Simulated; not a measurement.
# Ti3Al2: one candidate of a structure search, part 2 of 4

Where does this trial cell of Ti3Al2 go when cell and atoms are let free?

DFT PBE, scalar-relativistic, plane waves, PAW. Earlier steps stand in the parts before.

## 3. A loose first relaxation

input.yaml

```yaml
crystal:
  lattice:
    - [2.26794539, -3.46815868, 0.0]
    - [2.26794539, 3.46815868, 0.0]
    - [0.0, 0.0, 5.49509665]
  atoms:
    - { symbol: Ti, position: [0.0, 0.0, 0.15205855] }
    - { symbol: Ti, position: [0.0, 0.0, 0.84794145] }
    - { symbol: Ti, position: [0.0, 0.0, 0.5] }
    - { symbol: Al, position: [0.6125552, 0.3874448, 0.0] }
    - { symbol: Al, position: [0.3874448, 0.6125552, 0.0] }
basis:
  ecutwfc: 420
kpoints:
  mp_grid: { grid: [4, 4, 4] }
hamiltonian:
  xc: pbe
scf:
  occupations: { method: gaussian, width: 0.1 }
  lower_state_search: "off"
output:
  forces: true
  stress: true
  eigenvalues: true
relax:
  adjacent_minimum: "off"
  f_tol: 0.04
  max_steps: 70
  cell: { stress_tol: 0.4 }
```

Started as:

```console
$ dft run input.yaml --threads 1 --pin off --max-ram 2560MiB --backend cpu --events-out ev --progress --plain --runs-dir out
```

What it wrote:

```text
Warning: RAYON_NUM_THREADS=1 ignored (pool sized by the plan → 1); use --threads N
Engine: dft, x86_64-unknown-linux-gnu
Pseudopotentials: kind: paw
Pseudopotential: Ti, paw, valence charge 12, recommended cutoff 420 eV (normal), Ti.paw
Pseudopotential: Al, paw, valence charge 3, recommended cutoff 420 eV (normal), Al.paw
Functional definition: PBE
  parameter kappa = 0.804
  parameter beta = 0.06672455060314922
  exchange = pbe_x(kappa = kappa, mu = beta*pi^2/3)
  correlation = pbe_c(beta = beta)
Crystal: 5 atoms, lattice volume = 86.444 Å³
Basis set: ecut = 420 eV, 1687 PW (Γ), exchange–correlation on 60×60×80 points (8 copies of the dense FFT grid, shifted against one another)
Bands: 26, of which v1, the nominal top of the filled ones, is band 21 counted from 1 (20 counted from 0)
Symmetry: 8 space group operations
Space group: Cmmm (ITA 65), of the structure as read, at distance tolerance 4.4e-5 Å
k-points: 21 of 64
Non-local potential: Ti, projectors of the file, l = 0: 3, l = 1: 2, l = 2: 3, l = 3: 1
Non-local potential: Al, projectors of the file, l = 0: 2, l = 1: 2, l = 2: 1
PAW form: soft (Blöchl's): semilocal exchange-correlation on the pseudo side does not see the compensation charge
PAW one-centre angular grid: Ti, 590 points (default); XC on 64 Gauss nodes
PAW one-centre angular grid: Al, 110 points (default); XC on 64 Gauss nodes
Initial density: superposition of atomic densities (neutral atoms: chi_scale 0, normalization atom), corrected by the library's trained network
Initial wavefunctions: pseudopotential atomic-orbital guess
Functional: x = pbe(κ = 0.804, μ = 0.2195149727645171), c = pbe(β = 0.06672455060314922)
SCF iter   1: F=—  HF=-8555.892079 eV  |F-HF|=—  |Δ(HF+E_count)|=         —  Δρ=2.89e-2  dr2=1.10e0  ethr=1.77e-3  ⟨swp⟩=6.6  Hψ=2514  notcnv=0
preconditioner: auto → Kerker (q_TF=auto, 2.419 Å⁻¹)  [metal: Δε(μ)=0.024 eV  Ē_g=4.339 eV  σ=0.100 eV  W_gap=0.14  n_scr=22 (ndim 8)  ℏωp=16.9 eV  f_vac=0.000  D(μ)=4.84/eV (n_scr^D=44)]
SCF iter   2: F=—  HF=-8555.789014 eV  |F-HF|=—  |Δ(HF+E_count)|=   1.03e-1  Δρ=1.22e-2  dr2=1.79e-1  ethr=1.77e-3  ⟨swp⟩=2.0  Hψ=818  notcnv=0  defer=8
SCF iter   3: F=—  HF=-8555.772846 eV  |F-HF|=—  |Δ(HF+E_count)|=   1.62e-2  Δρ=2.15e-3  dr2=2.81e-3  ethr=4.25e-4  ⟨swp⟩=2.0  Hψ=721  notcnv=0  defer=9
SCF iter   4: F=—  HF=-8555.774083 eV  |F-HF|=—  |Δ(HF+E_count)|=   1.24e-3  Δρ=6.09e-4  dr2=4.05e-4  ethr=6.69e-6  ⟨swp⟩=2.0  Hψ=680  notcnv=0  defer=9
SCF iter   5: F=—  HF=-8555.774199 eV  |F-HF|=—  |Δ(HF+E_count)|=   1.15e-4  Δρ=2.07e-4  dr2=5.80e-5  ethr=9.63e-7  ⟨swp⟩=2.3  Hψ=742  notcnv=0  defer=9
SCF iter   6: F=—  HF=-8555.773962 eV  |F-HF|=—  |Δ(HF+E_count)|=   2.37e-4  Δρ=7.37e-5  dr2=7.45e-6  ethr=1.38e-7  ⟨swp⟩=2.0  Hψ=717  notcnv=0  defer=9
SCF iter   7: F=—  HF=-8555.773963 eV  |F-HF|=—  |Δ(HF+E_count)|=   8.43e-7  Δρ=2.30e-5  dr2=7.05e-7  ethr=1.77e-8  ⟨swp⟩=2.1  Hψ=803  notcnv=0  defer=9
SCF iter   8: F=-8555.773963 eV  HF=-8555.773963 eV  |F-HF|=2.21e-8  |Δ(HF+E_count)|=   1.20e-7  Δρ=7.08e-6  dr2=7.26e-8  ethr=2.38e-10  ⟨swp⟩=8.1  Hψ=2437  notcnv=0
SCF 1 converged in 8 iterations: F = -8555.773963 eV  dr2 = 7.26e-8
relax step   1: F+E_penalty+E_count = -8555.77396272 eV  Δ(F+E_penalty+E_count) = +0.000e0 eV  max|allowed force component| = 2.912e1 eV/Å  Δτ_max = 0.0000 Å  P = +63.145 GPa  Ω = 86.444 Å³  (8 SCF iters, dr2 threshold 1.00e-7 eV, accepted)
Crystal: 5 atoms, lattice volume = 92.803 Å³
Basis set: ecut = 420 eV, 1803 PW (Γ), exchange–correlation on 60×60×80 points (8 copies of the dense FFT grid, shifted against one another)
Initial density: handed on by an earlier stage of this run
Initial wavefunctions: those handed on with the density
SCF iter   1: F=—  HF=-8564.584585 eV  |F-HF|=—  |Δ(HF+E_count)|=         —  Δρ=6.31e-2  dr2=9.03e0  ethr=3.10e-3  ⟨swp⟩=7.8  Hψ=2490  notcnv=0
preconditioner: auto → Kerker (q_TF=auto, 2.391 Å⁻¹)  [metal: Δε(μ)=0.026 eV  Ē_g=3.799 eV  σ=0.100 eV  W_gap=0.15  n_scr=22 (ndim 8)  ℏωp=16.4 eV  f_vac=0.000  D(μ)=5.19/eV (n_scr^D=44)]
SCF iter   2: F=—  HF=-8563.883691 eV  |F-HF|=—  |Δ(HF+E_count)|=   7.01e-1  Δρ=2.27e-2  dr2=1.35e0  ethr=3.10e-3  ⟨swp⟩=2.7  Hψ=958  notcnv=0  defer=6
SCF iter   3: F=—  HF=-8563.727522 eV  |F-HF|=—  |Δ(HF+E_count)|=   1.56e-1  Δρ=4.41e-3  dr2=3.58e-2  ethr=3.10e-3  ⟨swp⟩=2.0  Hψ=753  notcnv=0  defer=6
SCF iter   4: F=—  HF=-8563.720476 eV  |F-HF|=—  |Δ(HF+E_count)|=   7.05e-3  Δρ=1.12e-3  dr2=2.11e-3  ethr=8.52e-5  ⟨swp⟩=2.1  Hψ=942  notcnv=0  defer=3
SCF iter   5: F=—  HF=-8563.720161 eV  |F-HF|=—  |Δ(HF+E_count)|=   3.15e-4  Δρ=4.34e-4  dr2=4.28e-4  ethr=5.02e-6  ⟨swp⟩=2.1  Hψ=698  notcnv=0  defer=3
SCF iter   6: F=—  HF=-8563.719928 eV  |F-HF|=—  |Δ(HF+E_count)|=   2.33e-4  Δρ=1.83e-4  dr2=7.24e-5  ethr=1.02e-6  ⟨swp⟩=2.4  Hψ=787  notcnv=0  defer=3
SCF iter   7: F=—  HF=-8563.719926 eV  |F-HF|=—  |Δ(HF+E_count)|=   2.25e-6  Δρ=5.95e-5  dr2=5.90e-6  ethr=1.72e-7  ⟨swp⟩=2.1  Hψ=717  notcnv=0  defer=3
SCF iter   8: F=—  HF=-8563.719925 eV  |F-HF|=—  |Δ(HF+E_count)|=   1.37e-7  Δρ=1.99e-5  dr2=5.54e-7  ethr=1.41e-8  ⟨swp⟩=2.1  Hψ=741  notcnv=0  defer=3
SCF iter   9: F=-8563.719925 eV  HF=-8563.719925 eV  |F-HF|=6.62e-8  |Δ(HF+E_count)|=   8.28e-9  Δρ=8.09e-6  dr2=1.06e-7  ethr=1.19e-9  ⟨swp⟩=6.4  Hψ=2354  notcnv=0
SCF 2 converged in 9 iterations: F = -8563.719925 eV  dr2 = 1.06e-7
relax step   2: F+E_penalty+E_count = -8563.71992530 eV  Δ(F+E_penalty+E_count) = -7.946e0 eV  max|allowed force component| = 1.365e1 eV/Å  Δτ_max = 0.1227 Å  P = +34.084 GPa  Ω = 92.803 Å³  energy of the carried Pulay correction = -3.761e-3 eV  (9 SCF iters, dr2 threshold 5.00e-7 eV, accepted)
Crystal: 5 atoms, lattice volume = 100.899 Å³
Basis set: ecut = 420 eV, 1995 PW (Γ), exchange–correlation on 60×60×80 points (8 copies of the dense FFT grid, shifted against one another)
SCF iter   1: F=—  HF=-8567.529701 eV  |F-HF|=—  |Δ(HF+E_count)|=         —  Δρ=3.80e-2  dr2=4.06e0  ethr=3.10e-3  ⟨swp⟩=8.2  Hψ=2505  notcnv=0
preconditioner: auto → Kerker (q_TF=auto, 2.357 Å⁻¹)  [metal: Δε(μ)=0.059 eV  Ē_g=3.541 eV  σ=0.100 eV  W_gap=0.32  n_scr=22 (ndim 8)  ℏωp=15.7 eV  f_vac=0.000  D(μ)=5.73/eV (n_scr^D=54)]
SCF iter   2: F=—  HF=-8567.198884 eV  |F-HF|=—  |Δ(HF+E_count)|=   3.31e-1  Δρ=1.22e-2  dr2=5.21e-1  ethr=3.10e-3  ⟨swp⟩=2.4  Hψ=879  notcnv=0  defer=2
SCF iter   3: F=—  HF=-8567.124981 eV  |F-HF|=—  |Δ(HF+E_count)|=   7.39e-2  Δρ=3.55e-3  dr2=3.55e-2  ethr=1.24e-3  ⟨swp⟩=2.1  Hψ=749  notcnv=0  defer=2
SCF iter   4: F=—  HF=-8567.116698 eV  |F-HF|=—  |Δ(HF+E_count)|=   8.28e-3  Δρ=9.21e-4  dr2=2.24e-3  ethr=8.46e-5  ⟨swp⟩=2.0  Hψ=774  notcnv=0  defer=2
SCF iter   5: F=—  HF=-8567.116373 eV  |F-HF|=—  |Δ(HF+E_count)|=   3.26e-4  Δρ=3.68e-4  dr2=4.30e-4  ethr=5.33e-6  ⟨swp⟩=2.0  Hψ=703  notcnv=0  defer=1
SCF iter   6: F=—  HF=-8567.116162 eV  |F-HF|=—  |Δ(HF+E_count)|=   2.10e-4  Δρ=1.40e-4  dr2=3.29e-5  ethr=1.02e-6  ⟨swp⟩=2.1  Hψ=667  notcnv=0  defer=1
SCF iter   7: F=—  HF=-8567.116165 eV  |F-HF|=—  |Δ(HF+E_count)|=   3.08e-6  Δρ=4.70e-5  dr2=3.52e-6  ethr=7.84e-8  ⟨swp⟩=2.0  Hψ=820  notcnv=0  defer=1
SCF iter   8: F=-8567.116166 eV  HF=-8567.116166 eV  |F-HF|=6.39e-8  |Δ(HF+E_count)|=   4.46e-7  Δρ=1.60e-5  dr2=4.43e-7  ethr=1.19e-9  ⟨swp⟩=7.3  Hψ=2671  notcnv=0
SCF 3 converged in 8 iterations: F = -8567.116166 eV  dr2 = 4.43e-7
relax step   3: F+E_penalty+E_count = -8567.11616556 eV  Δ(F+E_penalty+E_count) = -3.396e0 eV  max|allowed force component| = 5.765e0 eV/Å  Δτ_max = 0.0914 Å  P = +15.646 GPa  Ω = 100.899 Å³  energy of the carried Pulay correction = -8.183e-3 eV  (8 SCF iters, dr2 threshold 5.00e-7 eV, accepted)
[... from here on, the SCF cycles and remarks between the steps are left out ...]
relax step   4: F+E_penalty+E_count = -8568.41043320 eV  Δ(F+E_penalty+E_count) = -1.294e0 eV  max|allowed force component| = 2.225e0 eV/Å  Δτ_max = 0.0701 Å  P = +6.749 GPa  Ω = 108.011 Å³  energy of the carried Pulay correction = -1.177e-2 eV  (9 SCF iters, dr2 threshold 5.00e-7 eV, accepted)
relax step   5: F+E_penalty+E_count = -8568.96311271 eV  Δ(F+E_penalty+E_count) = -5.527e-1 eV  max|allowed force component| = 6.320e-1 eV/Å  Δτ_max = 0.0523 Å  P = +2.408 GPa  Ω = 112.825 Å³  energy of the carried Pulay correction = -1.405e-2 eV  (8 SCF iters, dr2 threshold 5.00e-7 eV, accepted)
relax step   6: F+E_penalty+E_count = -8569.24631216 eV  Δ(F+E_penalty+E_count) = -2.832e-1 eV  max|allowed force component| = 3.724e-1 eV/Å  Δτ_max = 0.0263 Å  P = +0.150 GPa  Ω = 113.113 Å³  energy of the carried Pulay correction = -1.418e-2 eV  (8 SCF iters, dr2 threshold 5.00e-7 eV, accepted)
relax step   7: F+E_penalty+E_count = -8569.28425083 eV  Δ(F+E_penalty+E_count) = -3.794e-2 eV  max|allowed force component| = 2.604e-1 eV/Å  Δτ_max = 0.0198 Å  P = -0.519 GPa  Ω = 111.934 Å³  energy of the carried Pulay correction = -1.363e-2 eV  (7 SCF iters, dr2 threshold 5.00e-7 eV, accepted)
relax step   8: F+E_penalty+E_count = -8569.29345878 eV  Δ(F+E_penalty+E_count) = -9.208e-3 eV  max|allowed force component| = 1.806e-2 eV/Å  Δτ_max = 0.0213 Å  P = +0.663 GPa  Ω = 110.308 Å³  energy of the carried Pulay correction = -1.287e-2 eV  (7 SCF iters, dr2 threshold 5.00e-7 eV, accepted)
relax step   9: F+E_penalty+E_count = -8569.29493084 eV  Δ(F+E_penalty+E_count) = -1.472e-3 eV  max|allowed force component| = 2.298e-2 eV/Å  Δτ_max = 0.0016 Å  P = -0.139 GPa  Ω = 111.249 Å³  energy of the carried Pulay correction = -1.331e-2 eV  (6 SCF iters, dr2 threshold 5.00e-7 eV, accepted)
relax step  10: F+E_penalty+E_count = -8569.60502058 eV  Δ(F+E_penalty+E_count) = -3.101e-1 eV  max|allowed force component| = 1.339e-1 eV/Å  Δτ_max = 0.0000 Å  P = +3.095 GPa  Ω = 111.249 Å³  stress off target by 7.73e0 GPa  SCF on the basis re-selected at this cell (its energy is not comparable with the rows above)  (8 SCF iters)
relax step  11: F+E_penalty+E_count = -8569.71859580 eV  Δ(F+E_penalty+E_count) = -1.136e-1 eV  max|allowed force component| = 8.224e-3 eV/Å  Δτ_max = 0.0055 Å  P = +1.223 GPa  Ω = 114.177 Å³  energy of the carried Pulay correction = -7.066e-4 eV  (7 SCF iters, dr2 threshold 5.00e-7 eV, accepted)
relax step  12: F+E_penalty+E_count = -8569.74835671 eV  Δ(F+E_penalty+E_count) = -2.976e-2 eV  max|allowed force component| = 1.311e-1 eV/Å  Δτ_max = 0.0054 Å  P = -0.509 GPa  Ω = 116.892 Å³  energy of the carried Pulay correction = -1.590e-3 eV  (7 SCF iters, dr2 threshold 5.00e-7 eV, accepted)
relax step  13: F+E_penalty+E_count = -8569.75690902 eV  Δ(F+E_penalty+E_count) = -8.552e-3 eV  max|allowed force component| = 3.005e-2 eV/Å  Δτ_max = 0.0238 Å  P = +0.112 GPa  Ω = 114.953 Å³  energy of the carried Pulay correction = -1.005e-3 eV  (7 SCF iters, dr2 threshold 5.00e-7 eV, accepted)
Basis set: ecut = 420 eV, 2251 PW (Γ), exchange–correlation on 60×60×100 points (8 copies of the dense FFT grid, shifted against one another)
iter 1 solved again at ethr=3.50e-6 eV; its pass at ethr=3.10e-3 eV (dr2=1.47e-3 eV) is discarded
SCF iter   1: F=—  HF=-8569.758716 eV  |F-HF|=—  |Δ(HF+E_count)|=         —  Δρ=2.34e-4  dr2=3.41e-6  ethr=3.50e-6  ⟨swp⟩=3.0  Hψ=3411  notcnv=0
eigensolver tolerance schedule: the retry pair's looser diagonalisation over-reported the residual by 430.31 of it (diagonalisation noise at 0.95 of the residual, at the tolerance the schedule requests for it); recorded, not acted on — ethr = c·dr2/N_el stays at c = 1.0e-1
preconditioner: auto → Kerker (q_TF=auto, 2.307 Å⁻¹)  [metal: Δε(μ)=0.054 eV  Ē_g=3.083 eV  σ=0.100 eV  W_gap=0.29  n_scr=22 (ndim 8)  ℏωp=14.7 eV  f_vac=0.000  D(μ)=4.40/eV (n_scr^D=36)]
SCF iter   2: F=—  HF=-8569.758927 eV  |F-HF|=—  |Δ(HF+E_count)|=   2.11e-4  Δρ=1.19e-4  dr2=9.23e-7  ethr=8.11e-9  ⟨swp⟩=2.3  Hψ=964  notcnv=0
SCF iter   3: F=—  HF=-8569.758999 eV  |F-HF|=—  |Δ(HF+E_count)|=   7.17e-5  Δρ=5.82e-6  dr2=2.69e-8  ethr=2.20e-9  ⟨swp⟩=2.0  Hψ=755  notcnv=0
SCF iter   4: F=—  HF=-8569.758999 eV  |F-HF|=—  |Δ(HF+E_count)|=   5.63e-8  Δρ=2.05e-6  dr2=4.47e-9  ethr=6.40e-11  ⟨swp⟩=2.3  Hψ=817  notcnv=0
iter 5 did not close the SCF: its close was put off for the readings that it lacked (scf_convergence_deferred on its scf_iter line)
SCF iter   5: F=-8569.758999 eV  HF=-8569.758999 eV  |F-HF|=5.38e-10  |Δ(HF+E_count)|=   3.39e-9  Δρ=6.04e-7  dr2=1.02e-9  ethr=1.06e-11  ⟨swp⟩=2.1  Hψ=684  notcnv=0
SCF iter   6: F=-8569.758999 eV  HF=-8569.758999 eV  |F-HF|=3.64e-12  |Δ(HF+E_count)|=    0.00e0  Δρ=2.19e-7  dr2=1.13e-10  ethr=2.44e-12  ⟨swp⟩=2.4  Hψ=1700  notcnv=0
SCF 14 converged in 6 iterations: F = -8569.758999 eV  dr2 = 1.13e-10
relax step  14: F+E_penalty+E_count = -8569.75899887 eV  Δ(F+E_penalty+E_count) = -2.090e-3 eV  max|allowed force component| = 3.010e-2 eV/Å  Δτ_max = 0.0000 Å  P = +0.133 GPa  Ω = 114.953 Å³  stress off target by 1.37e-1 GPa  SCF on the basis re-selected at this cell (its energy is not comparable with the rows above)  (6 SCF iters)
basis re-selected at this cell: Δ(F+E_penalty+E_count) = -2.090e-3 eV, ΔP = +0.021 GPa vs the last step (what re-selecting the basis moved, of the pressure what is left beyond the Pulay correction that the steps carried, after the strain that the cell walked since its last selection, with what the two solves' SCF thresholds leave and, on support functions, any second-order correction that the steps lacked; it is no measure of the basis error at this ecutwfc). The dense FFT grid was sized anew with the basis: this SCF ran on 30×30×50 points, the steps before it on 30×30×48, so part of this shift can come from that change (see relax.cell in the input reference). This SCF's stress stands 1.37e-1 GPa from its target on what of the cell is left free (relax.cell.stress_tol is 4.00e-1 GPa) and its largest allowed force component is 3.01e-2 eV/Å (relax.f_tol is 4.00e-2 eV/Å): within both
SCF converged after 6 iterations
Free energy (F): -8569.758999 eV
Harris-Foulkes:  -8569.758999 eV  (|F-HF|=3.64e-12)
Internal energy: -8569.737022 eV  (E = F + TS)
E sigma→0 (E₀):  -8569.748010 eV
Entropy (-TS):   -0.021977 eV (-4.395 meV/atom)
Fermi energy:    7.278833 eV
--- Per-component energies (eV) ---
  E_band       = -671.512633
  E_kinetic    = 865.080129
  E_local      = -3932.504583  (includes V_loc(G=0)·N_el)
  E_nonlocal   = 54.984821
  E_hartree    = 1643.756474
  E_xc         = -368.297101
  E_vxc        = -418.823258  (∫ρ·V_xc dr)
  E_paw        = -4082.894516  (= ΣΔE_a)
  E_vpaw       = -527.762766  (= ΣTr[D̂ρ^β])
  E_aug_tail   = 0.000363  (compensation charges beyond the density's cutoff)
  E_ewald      = -2749.862609
  E_smearing   = -0.021977  (= −TS)
  E_closure    = -0.000000  (closes the sum)
  Σ components = -8569.758999   (vs F -8569.758999, Δ=0.00e0)
--- Forces (eV/Å), atoms counted from 1 ---
  atom   1  Ti    -0.00000000     0.00000000     0.03009839
  atom   2  Ti     0.00000000    -0.00000000    -0.03009839
  atom   3  Ti    -0.00000000     0.00000000     0.00000000
  atom   4  Al    -0.00000000    -0.00044680    -0.00000000
  atom   5  Al     0.00000000     0.00044680     0.00000000
  max |Σ_I F_I| component: 7.89e-31 eV/Å
--- Stress (GPa, compression-positive) ---
        0.136730       0.000000      -0.000000
        0.000000       0.128083       0.000000
       -0.000000       0.000000       0.133006
  P = ⅓ Tr σ = 0.1326 GPa (1.326 kbar)
--- Band table (eV; the first three rows and the last of 21) ---
  k-point 0: bands = ["-49.7015", "-49.3449", "-49.3173", "-26.2927", "-26.1328", "-26.1327", "-25.7435", "-25.7187", "-25.7187", "-25.7060", "-25.7060", "-24.7514", "-1.3647", "3.7673", "4.9169", "5.5971", "5.5979", "5.9073", "6.3759", "6.3760", "7.1213", "7.1214", "7.8122", "7.8126", "8.0757", "8.0760"]
  k-point 1: bands = ["-49.6985", "-49.3703", "-49.2949", "-26.3725", "-26.1317", "-26.1317", "-25.7359", "-25.7359", "-25.6899", "-25.6898", "-25.5905", "-24.8258", "-1.3473", "3.4033", "5.5812", "5.6164", "5.6172", "6.1582", "6.1582", "6.1803", "7.5627", "7.5630", "7.5989", "7.5991", "8.1743", "8.3378"]
  k-point 2: bands = ["-49.6954", "-49.3859", "-49.2823", "-26.4322", "-26.1307", "-26.1307", "-25.7454", "-25.7453", "-25.6815", "-25.6814", "-25.4285", "-24.9293", "-1.3296", "3.1719", "5.6366", "5.6374", "6.0235", "6.0236", "6.2175", "6.9125", "7.1711", "7.4198", "7.4202", "8.2651", "8.2654", "8.3854"]
  k-point 20: bands = ["-49.6950", "-49.3854", "-49.2820", "-26.4305", "-26.1383", "-26.1327", "-25.7568", "-25.7481", "-25.6898", "-25.6837", "-25.4278", "-24.9282", "0.6789", "1.6246", "4.7528", "5.5240", "5.8670", "6.0393", "6.1550", "6.7313", "7.1508", "7.8737", "7.9474", "8.1849", "8.2031", "8.3110"]
--- Relaxed structure (12 steps of the walk, 12 accepted, 2 SCFs on fresh bases) ---
  F+E_penalty+E_count = -8569.75899887 eV   max|allowed force component| = 3.010e-2 eV/Å   (the final SCF, on the basis selected at the relaxed cell)
  cell:  # Å, volume = 114.9532 Å³
    - [2.118576601928579, -3.669880107337888, 0.0]
    - [2.118576601928579, 3.669880107337888, 0.0]
    - [0.0, 0.0, 7.392564398638792]
  atoms:
    - { symbol: Ti, position: [-9.003343113349858e-19, 9.003343113349858e-19, 0.18471252954919096] }
    - { symbol: Ti, position: [-9.003343113349858e-19, 9.003343113349858e-19, 0.8152874704508091] }
    - { symbol: Ti, position: [-9.003343113349858e-19, 9.003343113349858e-19, 0.5000000000000001] }
    - { symbol: Al, position: [0.6666604663352798, 0.33333953366472024, 2.5254856632620755e-19] }
    - { symbol: Al, position: [0.33333953366472036, 0.6666604663352796, 2.5254856632620755e-19] }
```

Wall time 38 s (1 thread of Intel Xeon at 2.60GHz (Ice Lake), shared host); peak memory 0.45 GiB.

Step by step:

```
step  E - E(step 1) (eV/cell)  largest force component (eV/Å)  pressure (GPa)  volume (Å³)
   1                   0.0000                         29.1194           63.15        86.44
   2                  -7.9460                         13.6510           34.08        92.80
   3                 -11.3422                          5.7653           15.65       100.90
   4                 -12.6365                          2.2250            6.75       108.01
   5                 -13.1892                          0.6320            2.41       112.82
   6                 -13.4723                          0.3724            0.15       113.11
   7                 -13.5103                          0.2604           -0.52       111.93
   8                 -13.5195                          0.0181            0.66       110.31
   9                 -13.5210                          0.0230           -0.14       111.25
  10                 -13.8311                          0.1339            3.09       111.25
  11                 -13.9446                          0.0082            1.22       114.18
  12                 -13.9744                          0.1311           -0.51       116.89
  13                 -13.9829                          0.0301            0.11       114.95
  14                 -13.9850                          0.0301            0.13       114.95
```

Step 1 is the start. Steps 10, 14 each repeat the geometry before them on a plane-wave basis chosen anew, so the energy can jump there without any move.

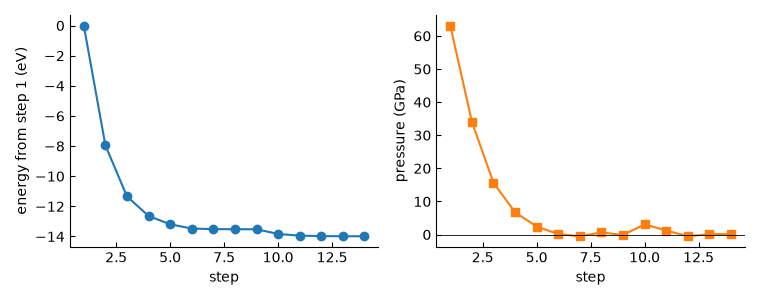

Energy and pressure along the relaxation.

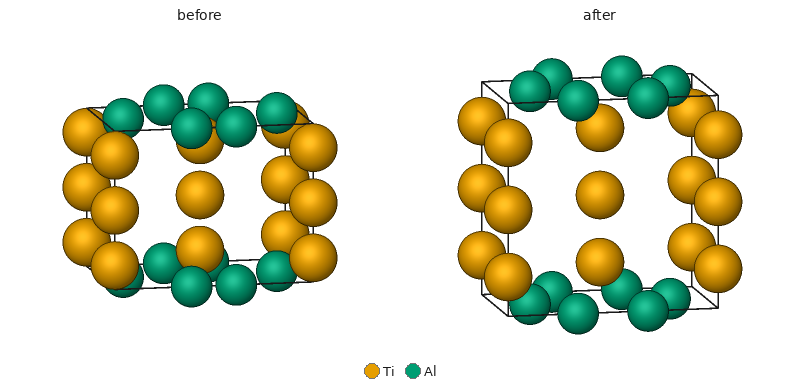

The structure before (left) and after (right) the relaxation, drawn at the same scale.

Lengths and angles in the start's conventional setting:

|  | before | after | change |
| --- | --- | --- | --- |
| a (Å) | 4.536 | 4.237 | -6.6 % |
| b (Å) | 6.936 | 7.340 | +5.8 % |
| c (Å) | 5.495 | 7.393 | +34.5 % |
| volume (Å³/atom) | 17.29 | 22.99 | +33.0 % |
| shortest distance (Å) | 1.561 | 2.331 | +49.3 % |
| space group (0.01 Å) | Cmmm | P6/mmm | changed |

(Part 2 of 4 ends here.)
